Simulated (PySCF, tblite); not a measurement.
**C₈H₁₁BGe: geometry, infrared bands and NMR shifts**

Aim: predict the infrared bands and NMR shifts of C₈H₁₁BGe (`[BH2][GeH2][C@H]1CC(=C)/C1=C/C#C`).

Computed with tblite 0.8.0 and PySCF 2.14.0, with density-fitted response routines of our own, on a single molecule in the gas phase. Atoms count from 0, in the outputs and in this text.

**1. The molecule as given**

21 atoms, charge 0, multiplicity 1; geometry from: force field or distance geometry start.

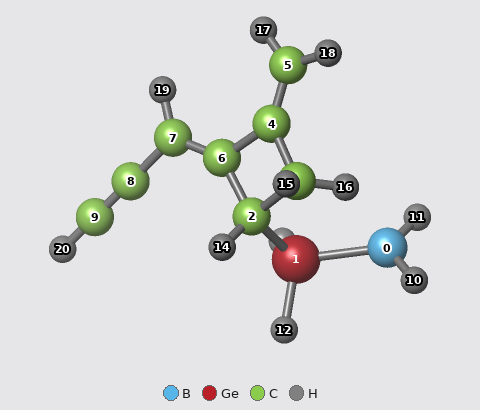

As it starts; boron blue, germanium red, carbon green, hydrogen grey, atoms numbered; sticks join atoms by distance.

**2. Relaxing the molecule with GFN2-xTB**

Job settings and geometry (Å):

```
{"job": {"kind": "relax", "xc": "GFN2-xTB", "basis": "xTB"}, "charge": 0, "multiplicity": 1}
B      3.098000    -0.082900    -0.200300
Ge     1.485700    -1.275900     0.177100
C      0.108000    -0.207000     0.963200
C      0.556500     1.253300     0.976500
C     -0.487000     1.515500    -0.059300
C     -0.778300     2.556100    -0.837400
C     -1.047700     0.164600     0.106500
C     -2.157900    -0.357500    -0.371900
C     -2.488100    -1.725900    -0.052000
C     -2.775500    -2.853600     0.222900
H      3.910700     0.112900     0.623200
H      3.398500     0.192400    -1.307700
H      1.973300    -2.264700     1.312200
H      1.119500    -2.006300    -1.107400
H     -0.175500    -0.539000     2.001800
H      0.323100     1.780200     1.923500
H      1.567200     1.447500     0.589500
H     -1.584500     2.539000    -1.541000
H     -0.170000     3.448000    -0.737700
H     -2.847500     0.179600    -1.004200
H     -3.037600    -3.859300     0.476700
```

On the command line:

```console
$ OMP_NUM_THREADS=1 python probes_run.py task.json out
```

One launch serves the whole session: the jobs run in the order shown.

Log:

```text
step      E/eV     max force
  0    -699.60239    2.292
  1    -699.73750    3.743
  2    -699.80878    2.841
  3    -699.88439    0.726
  4    -699.91476    0.453
  5    -699.95242    0.437
  6    -699.98542    0.495
  7    -700.00846    0.344
  8    -700.02409    0.265
  9    -700.03491    0.223
 10    -700.04331    0.240
 11    -700.04889    0.176
 12    -700.05339    0.143
 13    -700.05756    0.145
 14    -700.06155    0.156
 15    -700.06441    0.130
 16    -700.06624    0.089
 17    -700.06778    0.085
 18    -700.06968    0.100
 19    -700.07198    0.130
 20    -700.07415    0.120
 21    -700.07571    0.078
 22    -700.07681    0.063
 23    -700.07763    0.056
 24    -700.07826    0.073
 25    -700.07886    0.073
 26    -700.07953    0.072
 27    -700.08030    0.066
 28    -700.08105    0.064
 29    -700.08171    0.062
 30    -700.08242    0.077
 31    -700.08339    0.093
 32    -700.08464    0.084
 33    -700.08588    0.078
 34    -700.08691    0.075
 35    -700.08789    0.074
 36    -700.08904    0.097
 37    -700.09040    0.092
 38    -700.09170    0.071
 39    -700.09260    0.055
 40    -700.09317    0.051
 41    -700.09369    0.048
 42    -700.09431    0.069
 43    -700.09495    0.069
 44    -700.09548    0.050
 45    -700.09586    0.044
 46    -700.09617    0.035
 47    -700.09649    0.044
 48    -700.09687    0.043
 49    -700.09726    0.047
 50    -700.09761    0.043
 51    -700.09790    0.040
 52    -700.09821    0.041
 53    -700.09862    0.054
 54    -700.09916    0.065
 55    -700.09983    0.064
 56    -700.10060    0.073
 57    -700.10139    0.071
 58    -700.10220    0.071
 59    -700.10308    0.075
 60    -700.10398    0.079
 61    -700.10471    0.064
 62    -700.10521    0.043
 63    -700.10556    0.041
 64    -700.10585    0.039
 65    -700.10610    0.034
 66    -700.10628    0.031
 67    -700.10642    0.029
 68    -700.10654    0.026
 69    -700.10667    0.027
 70    -700.10682    0.024
 71    -700.10697    0.031
 72    -700.10711    0.031
 73    -700.10724    0.027
 74    -700.10736    0.024
 75    -700.10750    0.023
 76    -700.10764    0.031
 77    -700.10777    0.032
 78    -700.10785    0.020
 79    -700.10790    0.016
 80    -700.10795    0.023
 81    -700.10803    0.029
 82    -700.10814    0.028
 83    -700.10827    0.023
 84    -700.10837    0.018
 85    -700.10844    0.024
 86    -700.10852    0.030
 87    -700.10862    0.028
 88    -700.10872    0.024
 89    -700.10881    0.028
 90    -700.10890    0.027
 91    -700.10900    0.024
 92    -700.10913    0.026
 93    -700.10929    0.034
 94    -700.10950    0.049
 95    -700.10976    0.051
 96    -700.11004    0.038
 97    -700.11032    0.036
 98    -700.11060    0.043
 99    -700.11093    0.056
100    -700.11136    0.060
101    -700.11182    0.048
102    -700.11219    0.039
103    -700.11244    0.034
104    -700.11265    0.033
105    -700.11287    0.063
106    -700.11298    0.137
107    -700.11321    0.027
108    -700.11331    0.031
109    -700.11337    0.040
110    -700.11342    0.018
111    -700.11351    0.039
112    -700.11363    0.059
113    -700.11372    0.045
114    -700.11380    0.018
115    -700.11386    0.027
116    -700.11394    0.040
117    -700.11402    0.037
118    -700.11411    0.027
119    -700.11419    0.018
120    -700.11425    0.020
121    -700.11432    0.024
122    -700.11440    0.034
123    -700.11451    0.032
124    -700.11462    0.029
125    -700.11472    0.021
126    -700.11481    0.027
127    -700.11493    0.027
128    -700.11506    0.026
129    -700.11521    0.037
130    -700.11539    0.047
131    -700.11568    0.065
132    -700.11608    0.075
133    -700.11664    0.064
134    -700.11710    0.051
135    -700.11752    0.049
136    -700.11792    0.060
137    -700.11870    0.082
138    -700.11976    0.087
139    -700.12107    0.086
140    -700.12194    0.110
141    -700.12385    0.123
142    -700.12547    0.101
143    -700.12806    0.179
144    -700.12962    0.094
145    -700.13097    0.078
146    -700.13347    0.147
147    -700.13538    0.103
148    -700.13738    0.089
149    -700.13867    0.078
150    -700.13930    0.062
151    -700.14010    0.054
152    -700.14068    0.063
153    -700.14106    0.081
154    -700.14147    0.049
155    -700.14202    0.067
156    -700.14271    0.073
157    -700.14345    0.108
158    -700.14422    0.066
159    -700.14524    0.077
160    -700.14623    0.107
161    -700.14809    0.140
162    -700.15013    0.099
163    -700.15202    0.092
164    -700.15287    0.095
165    -700.15419    0.116
166    -700.15517    0.078
167    -700.15668    0.072
168    -700.15776    0.083
169    -700.15860    0.083
170    -700.15955    0.077
171    -700.16055    0.063
172    -700.16164    0.060
173    -700.16256    0.053
174    -700.16331    0.049
175    -700.16394    0.069
176    -700.16452    0.066
177    -700.16492    0.046
178    -700.16525    0.028
179    -700.16549    0.027
180    -700.16566    0.027
181    -700.16575    0.019
182    -700.16580    0.013
183    -700.16585    0.015
184    -700.16590    0.013
185    -700.16594    0.012
186    -700.16598    0.011
187    -700.16601    0.011
188    -700.16606    0.013
189    -700.16612    0.020
190    -700.16617    0.015
191    -700.16623    0.023
192    -700.16628    0.015
193    -700.16637    0.018
194    -700.16646    0.023
195    -700.16657    0.027
196    -700.16668    0.030
197    -700.16680    0.028
198    -700.16694    0.029
199    -700.16710    0.028
200    -700.16727    0.034
201    -700.16743    0.032
202    -700.16759    0.038
203    -700.16773    0.035
204    -700.16789    0.033
205    -700.16809    0.039
206    -700.16834    0.041
207    -700.16873    0.051
208    -700.16903    0.042
209    -700.16930    0.045
210    -700.16957    0.042
211    -700.16975    0.067
212    -700.17010    0.057
213    -700.17042    0.067
214    -700.17075    0.104
215    -700.17100    0.068
216    -700.17130    0.036
217    -700.17160    0.033
218    -700.17195    0.033
219    -700.17214    0.029
220    -700.17243    0.036
221    -700.17236    0.097
222    -700.17269    0.033
223    -700.17283    0.023
224    -700.17291    0.028
225    -700.17305    0.030
226    -700.17319    0.035
227    -700.17338    0.040
228    -700.17351    0.034
229    -700.17364    0.032
230    -700.17383    0.035
231    -700.17406    0.042
232    -700.17428    0.060
233    -700.17452    0.041
234    -700.17475    0.040
235    -700.17505    0.045
236    -700.17532    0.047
237    -700.17566    0.034
238    -700.17593    0.036
239    -700.17606    0.065
240    -700.17611    0.114
241    -700.17660    0.040
242    -700.17682    0.031
243    -700.17731    0.107
244    -700.17756    0.034
245    -700.17770    0.029
246    -700.17803    0.086
247    -700.17821    0.027
248    -700.17830    0.022
249    -700.17841    0.041
250    -700.17849    0.031
251    -700.17857    0.019
252    -700.17862    0.017
253    -700.17866    0.011
254    -700.17868    0.010
255    -700.17870    0.013
256    -700.17871    0.009
```

Along the way: (not every step is listed)

```csv
step,energy from step 0 (eV),largest force (eV/Å)
0,0.0000,2.2917
1,-0.1351,3.7427
2,-0.2064,2.8409
3,-0.2820,0.7263
4,-0.3124,0.4532
5,-0.3500,0.4365
6,-0.3830,0.4950
7,-0.4061,0.3435
8,-0.4217,0.2655
32,-0.4823,0.0842
56,-0.4982,0.0727
80,-0.5056,0.0229
104,-0.5103,0.0333
128,-0.5127,0.0262
152,-0.5383,0.0626
176,-0.5621,0.0658
200,-0.5649,0.0341
224,-0.5705,0.0283
248,-0.5759,0.0222
251,-0.5762,0.0185
252,-0.5762,0.0171
253,-0.5763,0.0112
254,-0.5763,0.0101
255,-0.5763,0.0132
256,-0.5763,0.0087
```

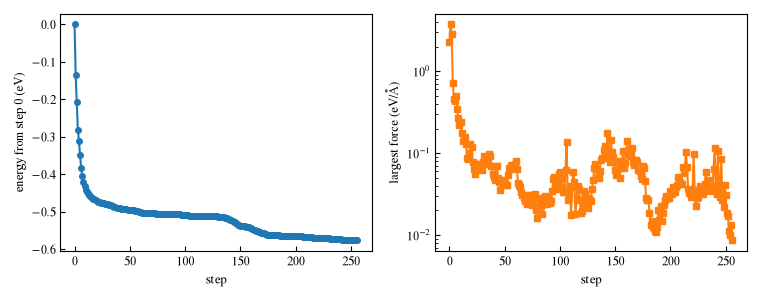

Energy and largest force along the relaxation.

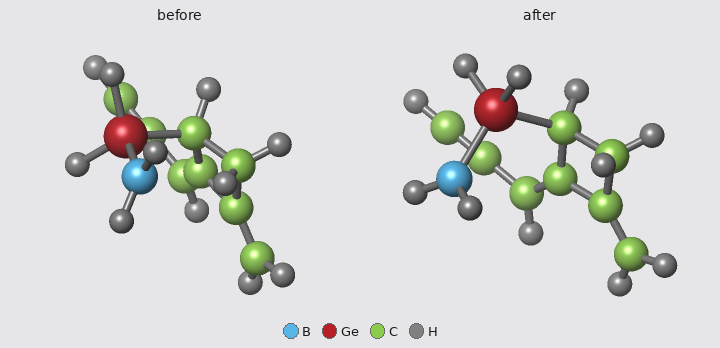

Before and after, at one scale.

Close pairs (by a distance rule), those that changed most:

```csv
bond,before (Å),after (Å),change (Å)
Ge1–C2,1.913,2.006,+0.093
Ge1–H12,1.582,1.513,-0.070
B0–Ge1,2.041,1.999,-0.042
C7–C8,1.444,1.404,-0.039
C2–H14,1.127,1.091,-0.036
C6–C7,1.317,1.339,+0.022
C9–H20,1.070,1.049,-0.021
C2–C3,1.528,1.546,+0.019
```

The end geometry stands in the next job.

**3. Vibrational analysis with GFN2-xTB**

Job settings and geometry (Å):

```
{"job": {"kind": "ir", "xc": "GFN2-xTB", "basis": "xTB"}, "charge": 0, "multiplicity": 1}
B      2.160642    -1.113245    -0.960910
Ge     1.439635    -1.312867     0.892948
C     -0.029463     0.008788     1.236148
C      0.405790     1.485812     1.377868
C     -0.434521     1.802788     0.165537
C     -0.702314     2.915767    -0.502302
C     -0.831679     0.409214     0.034204
C     -1.586643    -0.278488    -0.831606
C     -1.751619    -1.668787    -0.721472
C     -1.873052    -2.861518    -0.620511
H      2.882903    -0.236386    -1.229037
H      1.830428    -1.832705    -1.816652
H      2.415171    -1.033013     2.014633
H      0.881825    -2.656271     1.281339
H     -0.643489    -0.354889     2.061493
H      0.081106     1.976701     2.295300
H      1.473407     1.668295     1.243162
H     -1.353912     2.917686    -1.359985
H     -0.282082     3.863901    -0.210984
H     -2.090515     0.216080    -1.652094
H     -2.000538    -3.899922    -0.542848
```

Log:

```text
mode    cm-1     km/mol
  1      18.1      0.45
  2      53.4      0.15
  3      70.0      0.15
  4      75.9      0.26
  5      91.7      0.24
  6     105.8      0.21
  7     146.3      0.45
  8     203.1      1.06
  9     233.0      0.52
 10     284.6      1.77
 11     343.2      3.42
 12     380.9     20.03
 13     405.5      9.49
 14     460.5      3.80
 15     515.1      1.97
 16     532.7      2.07
 17     566.9      5.19
 18     592.9     13.62
 19     621.4     82.92
 20     632.5     12.33
 21     644.4     83.09
 22     689.3      8.25
 23     713.1     17.81
 24     719.4      8.70
 25     728.1      5.60
 26     800.4      1.56
 27     873.6     21.41
 28     879.7     67.92
 29     892.2    197.50
 30     925.9      3.14
 31     933.4      3.48
 32    1023.5      0.88
 33    1047.5      2.75
 34    1063.3      6.24
 35    1072.6      3.27
 36    1113.4     31.82
 37    1162.9     36.36
 38    1182.3      7.26
 39    1215.6      0.62
 40    1233.6     18.50
 41    1274.9     11.89
 42    1405.3      0.70
 43    1452.8      1.80
 44    1672.5     10.87
 45    1723.3     11.63
 46    1919.9    392.31
 47    1990.7    450.11
 48    2235.3      1.41
 49    2659.5     67.44
 50    2702.4     83.64
 51    2939.9     27.68
 52    2958.9     34.31
 53    2987.2     43.06
 54    3044.3     28.26
 55    3097.6     20.60
 56    3122.3     34.85
 57    3392.7      5.73
```

The strongest bands and the atoms that carry them (share of the mass-weighted mode):

```csv
cm⁻¹,km/mol,atoms
621,82.9,H20 60 %
644,83.1,"H12 22 %, H13 22 %, H20 16 %"
880,67.9,"C2 19 %, C7 19 %, C5 12 %"
892,197.5,"H12 43 %, H13 41 %"
1920,392.3,"H12 83 %, H13 16 %"
1991,450.1,"H13 82 %, H12 16 %"
2660,67.4,"H10 65 %, H11 31 %"
2702,83.6,"H11 62 %, H10 27 %, B0 11 %"
```

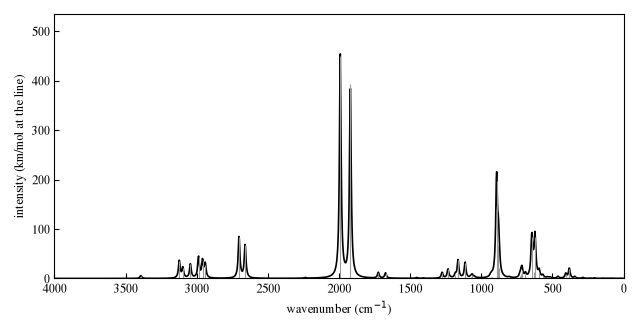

The infrared spectrum from these modes, unscaled. Lines are broadened to a width of 14 cm⁻¹ (Lorentzian).

**4. Shielding tensors: PBE0/pcSseg-1**

The job, as its differences from that of step 3:

```diff
@@ -1,2 +1,2 @@
-{"job": {"kind": "ir", "xc": "GFN2-xTB", "basis": "xTB"}, "charge": 0, "multiplicity": 1}
+{"job": {"kind": "nmr", "xc": "PBE0", "basis": "pcSseg-1"}, "charge": 0, "multiplicity": 1}
 B      2.160642    -1.113245    -0.960910
```

With the program's defaults for keys left out, this is: GIAO PBE0/pcSseg-1 NMR shielding, non-relativistic, gas phase.

Log:

```text
coarse grid: 81232 points
cycle   1  E = -2412.1184417336  dE =  7.503e-01  |g| = 9.126e-01  |ddm| = 4.718e+00
cycle   2  E = -2412.1162350593  dE =  2.207e-03  |g| = 8.760e-01  |ddm| = 1.230e+00
cycle   3  E = -2412.1976644917  dE = -8.143e-02  |g| = 9.790e-02  |ddm| = 6.689e-01
cycle   4  E = -2412.1986285350  dE = -9.640e-04  |g| = 4.146e-02  |ddm| = 1.082e-01
cycle   5  E = -2412.1990273080  dE = -3.988e-04  |g| = 1.450e-02  |ddm| = 5.088e-02
cycle   6  E = -2412.1990802847  dE = -5.298e-05  |g| = 3.712e-03  |ddm| = 1.796e-02
cycle   7  E = -2412.1990834147  dE = -3.130e-06  |g| = 1.493e-03  |ddm| = 5.482e-03
final grid: 173008 points
cycle   8  E = -2412.1991342272  dE =  1.570e-06  |g| = 2.975e-03  |ddm| = 5.638e-03
cycle   9  E = -2412.1991257988  dE =  8.428e-06  |g| = 6.442e-03  |ddm| = 7.491e-03
cycle  10  E = -2412.1991364393  dE = -1.064e-05  |g| = 4.958e-04  |ddm| = 5.017e-03
cycle  11  E = -2412.1991364995  dE = -6.020e-08  |g| = 3.562e-05  |ddm| = 4.952e-04
cycle  12  E = -2412.1991364998  dE = -2.783e-10  |g| = 1.727e-05  |ddm| = 5.072e-05
converged SCF energy = -2412.1991364998

GIAO shielding tensors (ppm)
atom      isotropic    diamagn.    paramagn.     s11        s22        s33       span
  0 B      -22.576     193.546    -216.121   -159.019    -61.358    152.650    311.669
  1 Ge    1588.017    2756.179   -1168.162   1537.082   1582.713   1644.256    107.174
  2 C      153.641     250.316     -96.675    141.526    157.833    161.566     20.040
  3 C      151.480     252.711    -101.230    140.304    144.563    169.574     29.270
  4 C       33.878     259.908    -226.030    -74.372     38.316    137.691    212.063
  5 C       73.446     254.670    -181.223    -30.224     81.125    169.438    199.662
  6 C       15.145     256.647    -241.503   -100.431     10.294    135.571    236.002
  7 C       83.896     255.994    -172.098     -8.468     97.743    162.414    170.882
  8 C      100.666     257.555    -156.889      1.204      9.008    291.786    290.582
  9 C       86.630     259.491    -172.861     29.933     49.715    180.243    150.311
 10 H       20.488      29.673      -9.185      5.682     26.614     29.167     23.486
 11 H       20.407      29.721      -9.315      5.703     26.313     29.203     23.500
 12 H       27.962      29.834      -1.872     21.429     23.423     39.034     17.605
 13 H       27.209      30.955      -3.746     20.251     23.661     37.715     17.464
 14 H       28.557      31.775      -3.218     25.110     27.434     33.127      8.017
 15 H       28.569      29.860      -1.290     25.157     26.877     33.675      8.518
 16 H       28.753      31.348      -2.595     24.475     29.282     32.501      8.026
 17 H       26.110      31.399      -5.289     23.449     24.794     30.087      6.638
 18 H       26.522      28.775      -2.252     23.564     25.342     30.661      7.097
 19 H       26.165      30.647      -4.482     22.424     27.368     28.702      6.279
 20 H       28.254      34.871      -6.617     24.588     25.468     34.707     10.119
```

It took 2.3 min on 1 thread of Arm Neoverse N1, shared host; peak memory 1.2 GiB.

Shifts follow as δ = σ(reference) − σ, with reference shieldings (ppm) from runs at the same level and on the same kind of geometry: 1H TMS 31.72, 13C TMS 186.9, 11B BF3·OEt2 100.1, 73Ge GeMe4 1331. The references are single molecules in the gas phase. Atoms listed in one row are averaged.

```csv
atoms,environment,σ (ppm),δ (ppm)
C6,fully substituted alkene carbon,15.1,171.8
C4,fully substituted alkene carbon,33.9,153.0
C5,terminal =CH2 carbon,73.4,113.5
C7,alkene CH,83.9,103.0
C9,terminal alkyne carbon,86.6,100.3
C8,alkyne carbon,100.7,86.3
C3,allylic sp3 CH2,151.5,35.4
C2,allylic sp3 CH bonded to Ge,153.6,33.3
"H10, H11",hydrogen on a boron bonded to Ge,20.45,11.27
H17,hydrogen on a terminal =CH2 carbon,26.11,5.61
H19,hydrogen on an alkene CH,26.16,5.55
H18,hydrogen on a terminal =CH2 carbon,26.52,5.19
H13,"hydrogen on a germanium bonded to C, B",27.21,4.51
H12,"hydrogen on a germanium bonded to C, B",27.96,3.75
H20,hydrogen on a terminal alkyne carbon,28.25,3.46
H14,hydrogen on an allylic sp3 CH bonded to Ge,28.56,3.16
H15,hydrogen on an allylic sp3 CH2,28.57,3.15
H16,hydrogen on an allylic sp3 CH2,28.75,2.96
B0,"boron bonded to Ge, 2 H",-22.6,122.6
Ge1,"germanium bonded to C, B, 2 H",1588,-257
```

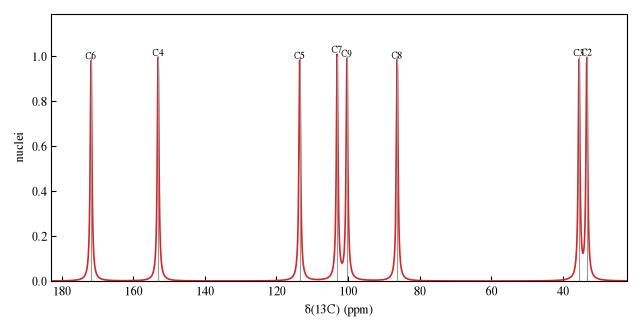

13C lines at the computed shifts, without couplings. Lines are broadened to a width of 0.55 ppm (Lorentzian).

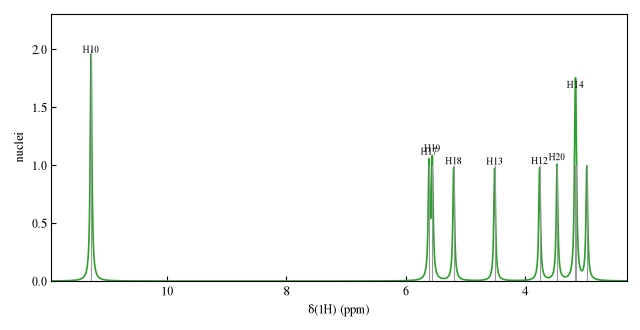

1H lines at the computed shifts, without couplings. Lines are broadened to a width of 0.03 ppm (Lorentzian).

Charges from the same density, by scheme (e):

```csv
atoms,Mulliken,IAO,Hirshfeld,ESP fit
B0,0.03,-0.17,0.10,0.36
Ge1,0.17,0.48,0.25,0.12
C2,-0.51,-0.33,-0.10,-0.03
C3,0.01,-0.27,-0.07,-0.32
C4,-0.35,0.01,0.00,0.29
C5,-0.03,-0.32,-0.10,-0.61
C6,-0.04,0.03,0.01,-0.08
C7,-0.07,-0.20,-0.05,-0.28
C8,0.26,-0.02,-0.04,0.15
C9,-0.36,-0.24,-0.10,-0.50
```

Hirshfeld charges:

B0 0.10; Ge1 0.25; C2 -0.10; C3 -0.07; C4 0.00; C5 -0.10; C6 0.01; C7 -0.05; C8 -0.04; C9 -0.10; H10 -0.05; H11 -0.05; H12 -0.08; H13 -0.08; H14 0.05; H15 0.05; H16 0.04; H17 0.05; H18 0.05; H19 0.06; H20 0.09

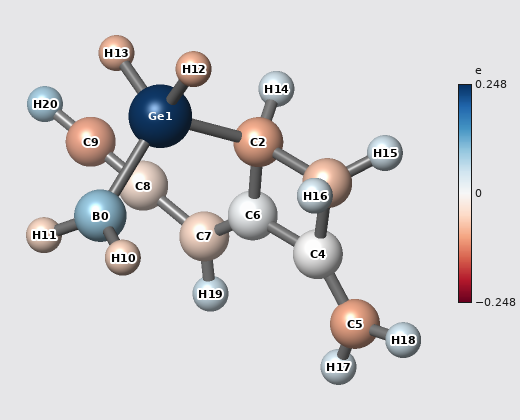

Hirshfeld charges, as colours on the atoms.

Mayer bond orders: B0–Ge1 0.98, Ge1–C2 0.82, C2–C3 1.01, C3–C4 1.05, C4–C5 2.00, C4–C6 1.01, C6–C7 1.72, C7–C8 1.16, C8–C9 2.38, C6–C2 0.97.

Ring of atoms C2, C3, C4, C6: NICS(0) 4.3, NICS(1) -1.1, NICS(1)zz 1.5 ppm (means of both faces).

**5. What came out**

| quantity | value |
| --- | --- |
| strongest single infrared mode (GFN2-xTB) | 1991 cm⁻¹, 450 km/mol |
| zero-point energy (GFN2-xTB) | 94.1 kcal/mol |
| 13C shifts against TMS (PBE0/pcSseg-1) | 171.8, 153.0, 113.5, 103.0, 100.3, 86.3, 35.4, 33.3 ppm |
| 1H shifts against TMS (PBE0/pcSseg-1, means over atoms taken as alike) | 11.27, 5.61, 5.55, 5.19, 4.51, 3.75, 3.46, 3.16, 3.15, 2.96 ppm |
| 11B shifts against BF3·OEt2 (PBE0/pcSseg-1) | 122.6 ppm |
| 73Ge shifts against GeMe4 (PBE0/pcSseg-1) | -257 ppm |

In words: The optimisation took 256 steps and gained 0.576 eV; among the close pairs (by a distance rule), Ge1–C2 changed most, from 1.913 to 2.006 Å. No mode is imaginary among the 57: a minimum at this level. The strongest single mode, at 1991 cm⁻¹, moves mainly H13. Unscaled tight-binding wavenumbers are off by several per cent, some by more. Its intensities can rank the bands wrongly. At PBE0/pcSseg-1: The widest tensor belongs to B0: span 312 ppm, with a paramagnetic part of -216 ppm. Spin-orbit coupling is left out, which matters for shieldings and couplings at and beside the heavy atoms.
